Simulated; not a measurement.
# Calculations on GaH5O2

### Relaxation

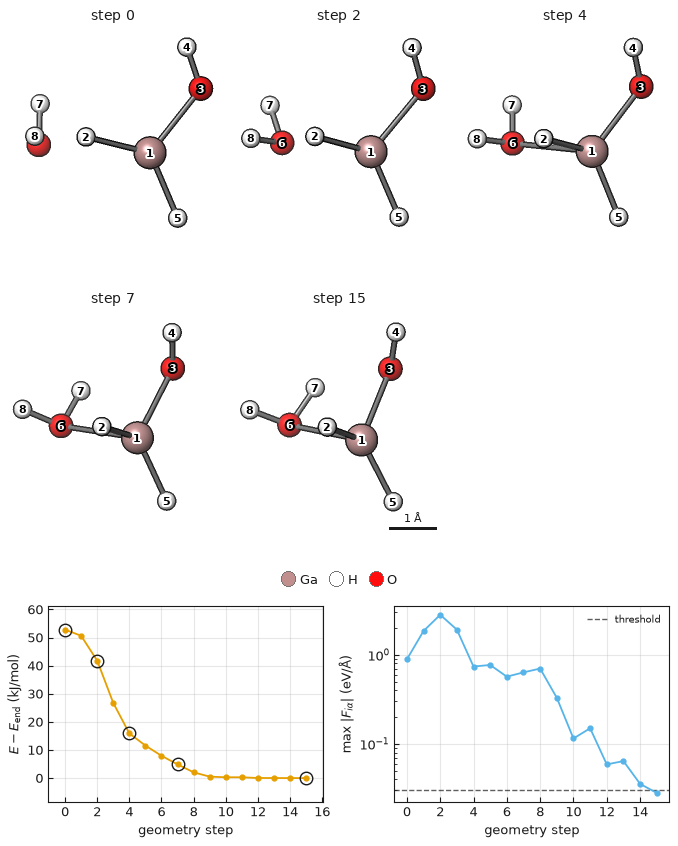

Frames of a relaxation of GaH₅O₂, marked on the history of the run. The picture is a ball-and-stick view, seen at a tilt.

The run was meant to prepare an end point of a later path (reaction) calculation, from a guessed geometry; whether the relaxed structure still is that end point isn't judged here.

These are results of an electronic-structure code, RKS B3LYP/def2-SVP, not measurements.

The input:
```yaml
crystal:
  periodic: [false, false, false]
  atoms:
    - { symbol: Ga, position_ang: [-0.183057, -0.325175, -0.123195] }
    - { symbol: H, position_ang: [-0.061267, -0.45516, 1.441359] }
    - { symbol: O, position_ang: [1.324994, -0.493649, -1.085704] }
    - { symbol: H, position_ang: [2.144469, -0.661861, -0.603439] }
    - { symbol: H, position_ang: [-1.46628, -0.134586, -0.983278] }
    - { symbol: O, position_ang: [-0.021262, 2.228142, 1.399033] }
    - { symbol: H, position_ang: [0.899817, 2.519793, 1.337653] }
    - { symbol: H, position_ang: [0.036386, 1.361196, 1.868971] }
basis:
  gaussian: { orbitals: def2-SVP }
hamiltonian:
  xc: b3lyp
relax:
  f_tol: 0.03
  max_steps: 50
output:
  orbitals: {}
```

Launched with:
```bash
dft run input.yaml --threads 2 --pin off --max-ram 3072MiB --backend cpu --events-out ev --progress --plain --runs-dir out
```

> What happens along the run?

The atom that moves furthest after the best rigid fit is H7 (1.14 Å). Largest moves by element: H 1.14 Å, O 0.94 Å, Ga 0.32 Å. Near-neighbour distances that change, for instance: Ga1–H7 3.376 → 2.262 Å, Ga1–O6 2.977 → 2.171 Å, Ga1–O3 1.797 → 1.861 Å, O6–H7 0.968 → 0.993 Å. New bonds form, among them: Ga1–O6 (2.98 → 2.17 Å). Among the angles between lasting bonds that change: H7–O6–H8 103.8° → 106.5°, H2–Ga1–O3 117.4° → 114.7°. Among other motions, groups turn about Ga1–O3 by about 30°. After 15 geometry steps the energy has fallen by 52.8 kJ/mol. The largest force component goes from 0.89 to 0.028 eV/Å. From step 0 to 2: O6 moves most (0.39 Å), energy −11.0 kJ/mol. From step 2 to 4: H7 moves most (0.36 Å), energy −25.9 kJ/mol. From step 4 to 7: H7 moves most (0.46 Å), energy −11.0 kJ/mol. From step 7 to 15: H7 moves most (0.32 Å), energy −4.87 kJ/mol.

### Relaxation

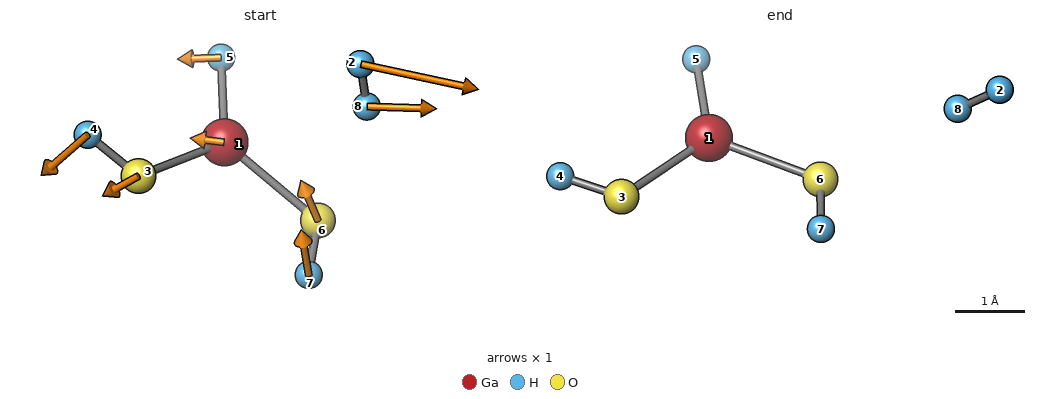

The structure of GaH₅O₂ before (left) and after (right) a relaxation, at one scale. The orange arrows give the displacements, at their true length.

A ball-and-stick model, seen face on.

The run was meant to prepare an end point of a later path (reaction) calculation, from a guessed geometry; whether the relaxed structure still is that end point isn't judged here.

The calculation used an electronic-structure code, RKS B3LYP/def2-SVP.

Input file:
```yaml
crystal:
  periodic: [false, false, false]
  atoms:
    - { symbol: Ga, position_ang: [0.039723, 0.498797, -0.248637] }
    - { symbol: H, position_ang: [-0.228361, -0.273762, 2.401886] }
    - { symbol: O, position_ang: [1.69345, -0.012282, -0.715997] }
    - { symbol: H, position_ang: [1.745428, -0.84302, -1.205034] }
    - { symbol: H, position_ang: [-1.281241, -0.222319, -0.629753] }
    - { symbol: O, position_ang: [0.018693, 2.025225, 0.687841] }
    - { symbol: H, position_ang: [0.888379, 2.447463, 0.759268] }
    - { symbol: H, position_ang: [-0.202271, 0.418597, 2.201826] }
basis:
  gaussian: { orbitals: def2-SVP }
hamiltonian:
  xc: b3lyp
relax:
  f_tol: 0.03
  max_steps: 50
```

Launched with:
```bash
dft run input.yaml --threads 2 --pin off --max-ram 3072MiB --backend cpu --events-out ev --progress --plain --runs-dir out
```

What changed between the two?

The largest move after the best rigid fit is that of H2, 1.79 Å. Largest moves by element: H 1.79 Å, O 0.78 Å, Ga 0.53 Å. Near-neighbour distances that change, for instance: H2–H8 0.721 → 0.763 Å. The energy falls by 11.4 kJ/mol in 25 accepted moves (27 points after the start). Largest force component: 1.7 eV/Å at the start, 0.016 eV/Å at the end. The line search rejected the trial steps at points 5, 22 of the run, counted from 0. The forces were under the threshold at step 6 (counted from 0), but the run went on from there.

Limits of the set-up: the start holds two separate molecules, 2.2 Å apart at their closest, whose relative position is a soft coordinate and is computed without a dispersion correction.

### Path

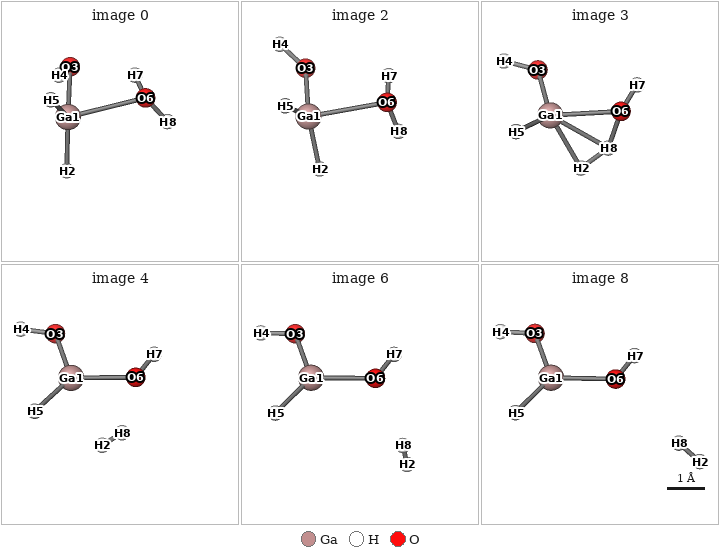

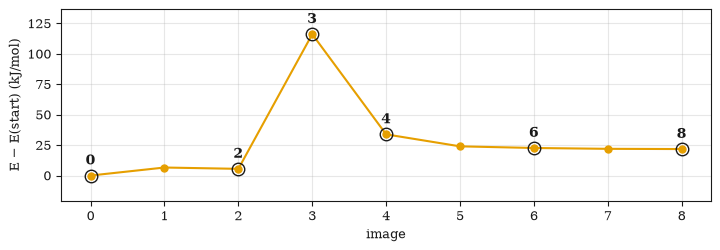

A nudged-elastic-band calculation for GaH5O2. Images are numbered from 0 (start) to 8 (end). A ball-and-stick model, seen from a free direction.

Method: RKS B3LYP/def2-SVP. Run with 7 movable images; climbing image; force threshold 0.05 eV/Å; iteration limit 60; starting path through a guess of the saddle point.

### Describe the mechanism and the energy profile.

Forward barrier 116.1 kJ/mol, backward barrier 94.4 kJ/mol, with image 3 at the top; the reaction energy is +21.8 kJ/mol. The path has more than one stage, and so few images may leave a stage unresolved. Breaking: Ga1–H2 (1.58 → 1.86 at the top → 4.63 Å), O6–H8 (0.97 → 1.31 at the top → 2.45 Å). Forming: H2–H8 (3.05 → 1.00 at the top → 0.76 Å). The band converged in 22 iterations. The largest component of the band force went from 53 to 0.048 eV/Å. The climbing image converged on the top of the path. Its vibrational analysis gives one imaginary mode (1252i cm⁻¹), as a transition state must have.

Wall time of the runs: B3LYP/def2-SVP relaxation (2 runs, 8 atoms), 45 to 70 s each; B3LYP/def2-SVP vibrational analysis, 92 s; B3LYP/def2-SVP path search (8 atoms), 6.8 min. They ran on 2 threads of Arm Neoverse N1. This isn't a like-for-like benchmark. The hosts were shared, so the times are rough. The program was a development build.
